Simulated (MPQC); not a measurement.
# LiNH2 (SMILES [Li][NH2]): levels of theory compared

Wanted: a comparison of 6 runs (HF/STO-3G, HF/3-21G, HF/def2-SVP, B3LYP/6-31G*, MP2/3-21G, MP2/def2-SVP) of LiNH2. 

The results are computed with MPQC 2.3.1.

2 further runs of the same task are left out: 2 set aside as unsound or not needed.

### 1 Starting point

LiNH2: 4 atoms, total charge 0, spin state singlet. SMILES: `[Li][NH2]`. Geometry: a GFN2-xTB relaxation, a rough one for these elements and not checked as a minimum.

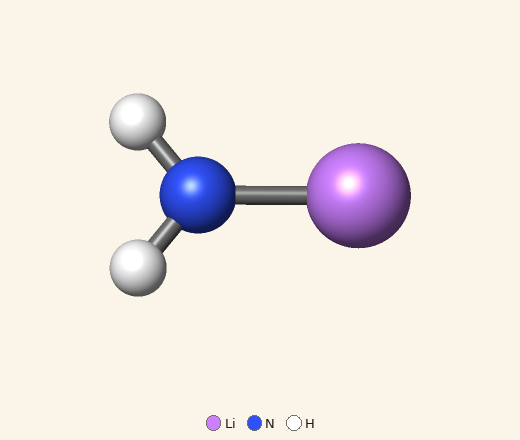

The structure, seen from a chosen angle (lithium purple, nitrogen blue, hydrogen white).

### 2 Energy and forces at HF/STO-3G (run 1)

input.in reads:

```
% emacs should use -*- KeyVal -*- mode
molecule<Molecule>: (
    symmetry = c1
    unit = angstrom
    { atoms geometry } = {
        Li [ -1.564820 -0.184090 -0.148090 ]
        N  [ 0.104230 0.011490 0.010810 ]
        H  [ 0.699800 0.716960 -0.411820 ]
        H  [ 0.760800 -0.544360 0.549100 ]
    }
)
basis<GaussianBasisSet>: (
    name = "STO-3G"
    molecule = $:molecule
    basisdir = "."
    puream = yes
)
mpqc: (
    checkpoint = no
    savestate = no
    restart = no
    do_energy = yes
    do_gradient = yes
    optimize = no
    mole<CLHF>: (
        molecule = $:molecule
        basis = $:basis
        total_charge = 0
        memory = 1000000000
        print_evals = yes
        print_npa = yes
        maxiter = 120
        value_accuracy = 1e-08
        guess_wavefunction<CLHF>: (
            molecule = $:molecule
            total_charge = 0
            memory = 1000000000
            value_accuracy = 1e-3
            basis<GaussianBasisSet>: (
                name = "3-21G"
                molecule = $:molecule
            )
        )
    )
)
```

The basis set STO-3G is read from a file made from the Basis Set Exchange's data (not shown).

Command:

```console
$ mpqc input.in > input.out
```

The log of the run:

```text
MPQC: Massively Parallel Quantum Chemistry
[...]
      CLSCF::init: total charge = 0
[...]
      nbasis = 22
[...]
      iter     1 energy =  -61.3933055637 delta = 1.99071e-01
[...]
  LUMO is     7   A =   0.100405
  total scf energy =  -62.2052855187
[...]
Value of the MolecularEnergy:  -62.2052855187
  Gradient of the MolecularEnergy:
      1   -0.0185698149
      2   -0.0021453456
      3   -0.0018041919
      4    0.0316287782
      5    0.0032913834
      6    0.0033576220
      7   -0.0059925531
      8   -0.0082614257
      9    0.0051106983
     10   -0.0070664102
     11    0.0071153880
     12   -0.0066641284
[...]
      symmetry = c1
[...]
```

It took 0.12 s on 1 thread of Arm Neoverse V1, shared host.

### 3 Energy and forces at HF/3-21G (run 2)

mol.in reads:

```
% emacs should use -*- KeyVal -*- mode
molecule<Molecule>: (
    symmetry = c1
    unit = angstrom
    { atoms geometry } = {
        Li [ -1.564820      -0.184090      -0.148090 ]
        N  [ 0.104230       0.011490       0.010810 ]
        H  [ 0.699800       0.716960      -0.411820 ]
        H  [ 0.760800      -0.544360       0.549100 ]
    }
)
basis<GaussianBasisSet>: (
    name = "3-21G"
    molecule = $:molecule
    basisdir = "."
    puream = yes
)
mpqc: (
    checkpoint = no
    savestate = no
    restart = no
    do_energy = yes
    do_gradient = yes
    optimize = no
    mole<CLHF>: (
        molecule = $:molecule
        basis = $:basis
        total_charge = 0
        memory = 1000000000
        print_evals = yes
        print_npa = yes
        maxiter = 120
        value_accuracy = 1e-08
        guess_wavefunction<CLHF>: (
            molecule = $:molecule
            total_charge = 0
            memory = 1000000000
            value_accuracy = 1e-3
            basis<GaussianBasisSet>: (
                name = "STO-2G"
                molecule = $:molecule
            )
        )
    )
)
```

The basis set 3-21G is read from a file made from the Basis Set Exchange's data (not shown).

Command:

```console
$ mpqc mol.in > mol.out
```

The log of the run:

```text
MPQC: Massively Parallel Quantum Chemistry
[...]
      CLSCF::init: total charge = 0
[...]
      nbasis = 12
[...]
      iter     1 energy =  -59.9200206134 delta = 4.51510e-01
[...]
  LUMO is     7   A =   0.014802
  total scf energy =  -62.6945969501
[...]
Value of the MolecularEnergy:  -62.6945969501
  Gradient of the MolecularEnergy:
      1    0.0079753823
      2    0.0009632975
      3    0.0007285316
      4   -0.0170306434
      5   -0.0023091287
      6   -0.0013420141
      7    0.0047982729
      8   -0.0030020446
      9    0.0031233903
     10    0.0042569882
     11    0.0043478758
     12   -0.0025099078
[...]
      symmetry = c1
[...]
```

Run time: 0.16 s. Hardware: 1 thread of Arm Neoverse V1, shared host.

### 4 Energy and forces at HF/def2-SVP (run 3)

run.in reads:

```
molecule<Molecule>: (
    symmetry = c1
    unit = angstrom
    { atoms geometry } = {
        Li [ -1.564820      -0.184090      -0.148090 ]
        N  [ 0.104230       0.011490       0.010810 ]
        H  [ 0.699800       0.716960      -0.411820 ]
        H  [ 0.760800      -0.544360       0.549100 ]
    }
)
basis<GaussianBasisSet>: (
    name = "def2-SVP"
    molecule = $:molecule
    basisdir = "."
    puream = yes
)
mpqc: (
    checkpoint = no
    savestate = no
    restart = no
    do_energy = yes
    do_gradient = yes
    optimize = no
    mole<CLHF>: (
        molecule = $:molecule
        basis = $:basis
        total_charge = 0
        memory = 1000000000
        print_evals = yes
        print_npa = yes
        maxiter = 120
        value_accuracy = 1e-08
        guess_wavefunction<CLHF>: (
            molecule = $:molecule
            total_charge = 0
            memory = 1000000000
            value_accuracy = 1e-3
            basis<GaussianBasisSet>: (
                name = "STO-3G"
                molecule = $:molecule
            )
        )
    )
)
```

The basis set def2-SVP is read from a file made from the Basis Set Exchange's data (not shown).

Command:

```console
$ mpqc run.in > run.out
```

The log of the run:

```text
MPQC: Massively Parallel Quantum Chemistry
[...]
      CLSCF::init: total charge = 0
[...]
      nbasis = 12
[...]
      iter     1 energy =  -61.8093987533 delta = 4.55831e-01
[...]
  LUMO is     7   A =   0.013731
  total scf energy =  -63.0004798000
[...]
Value of the MolecularEnergy:  -63.0004798000
  Gradient of the MolecularEnergy:
      1    0.0111513341
      2    0.0013255826
      3    0.0010398335
      4   -0.0192887795
      5   -0.0025819221
      6   -0.0015573514
      7    0.0040525712
      8    0.0033606396
      9   -0.0018017893
     10    0.0040848742
     11   -0.0021043000
     12    0.0023193072
[...]
      symmetry = c1
[...]
```

It took 0.38 s on 1 thread of Arm Neoverse V1, shared host.

Runs 4 to 5 aren't shown in full; the table further down has their settings and results.

### 5 Energy and forces at MP2/def2-SVP (run 6)

job.in reads:

```
molecule<Molecule>: (
  symmetry = c1
  unit = angstrom
  { atoms geometry } = {
    Li [ -1.564820    -0.184090    -0.148090 ]
    N  [ 0.104230     0.011490     0.010810 ]
    H  [ 0.699800     0.716960    -0.411820 ]
    H  [ 0.760800    -0.544360     0.549100 ]
  }
)
basis<GaussianBasisSet>: (
  name = "def2-SVP"
  molecule = $:molecule
  basisdir = "."
  puream = yes
)
mpqc: (
  checkpoint = no
  savestate = no
  restart = no
  do_energy = yes
  do_gradient = yes
  optimize = no
  mole<MBPT2>: (
    molecule = $:molecule
    basis = $:basis
    memory = 1000000000
    method = mp
    nfzc = 1
    reference<CLHF>: (
      molecule = $:molecule
      basis = $:basis
      total_charge = 0
      memory = 1000000000
      print_evals = yes
      maxiter = 120
      value_accuracy = 1e-08
      guess_wavefunction<CLHF>: (
        molecule = $:molecule
        total_charge = 0
        memory = 1000000000
        value_accuracy = 1e-3
        basis<GaussianBasisSet>: (
          name = "3-21G"
          molecule = $:molecule
        )
      )
    )
  )
)
```

The basis set def2-SVP is read from a file made from the Basis Set Exchange's data (not shown).

Command:

```console
$ mpqc -o job.out job.in
```

The log of the run:

```text
MPQC: Massively Parallel Quantum Chemistry
[...]
      CLSCF::init: total charge = 0
[...]
      nbasis = 22
[...]
      iter     1 energy =  -61.3933055637 delta = 1.99071e-01
[...]
  LUMO is     7   A =   0.013731
  total scf energy =  -63.0004798000
[...]
  MP2 correlation energy [au]:         -0.193317025608
  MP2 energy [au]:                    -63.193796825625
[...]
Value of the MolecularEnergy:  -63.1937968256
  Gradient of the MolecularEnergy:
      1    0.0121152542
      2    0.0014342229
      3    0.0011352523
      4   -0.0053214679
      5   -0.0009193628
      6   -0.0002648926
      7   -0.0031140326
      8   -0.0034567910
      9    0.0020255770
     10   -0.0036797537
     11    0.0029419310
     12   -0.0028959367
[...]
        symmetry = c1
[...]
```

Wall time 1 s (1 thread of Arm Neoverse V1, shared host).

### 6 The series

```csv
run,level,starting guess,integration grid,energy (Eh),HOMO energy (eV),LUMO energy (eV),HOMO–LUMO gap (eV),wall time
1,HF/STO-3G,3-21G,–,-62.205286,-6.18,2.73,8.91,0.12 s
2,HF/3-21G,STO-2G,–,-62.694597,-7.49,0.40,7.89,0.16 s
3,HF/def2-SVP,STO-3G,–,-63.000480,-7.63,0.37,8.01,0.38 s
4,B3LYP/6-31G* (spherical functions),STO-3G,xfine,-63.469517,-4.28,-1.10,3.19,8.1 s
5,MP2/3-21G,MINI (Huzinaga),–,-62.815703,-7.49,0.40,7.89,0.32 s
6,MP2/def2-SVP,3-21G,–,-63.193797,-7.63,0.37,8.01,1 s
```

### 7 Outcome

| quantity | value |
| --- | --- |
| run 6: total energy | -63.19380 Eh |
| run 6: HOMO energy (Hartree–Fock orbitals) | -7.63 eV |
| run 6: LUMO energy (Hartree–Fock orbitals) | 0.37 eV |
| run 6: HOMO–LUMO gap (Hartree–Fock orbitals) | 8.01 eV |
| run 6: correlation energy (1 core orbital frozen) | -193.3 mEh |
| run 6: largest force on an atom | 0.630 eV/Å |

Over runs 1, 2, 3, 4 the HOMO–LUMO gap runs from 3.19 eV (B3LYP/6-31G*) to 8.91 eV (HF/STO-3G). The two ends differ in method and basis. In run 1 the basis is minimal, so the values are rough. All runs together took 10 s, the longest 8.1 s.
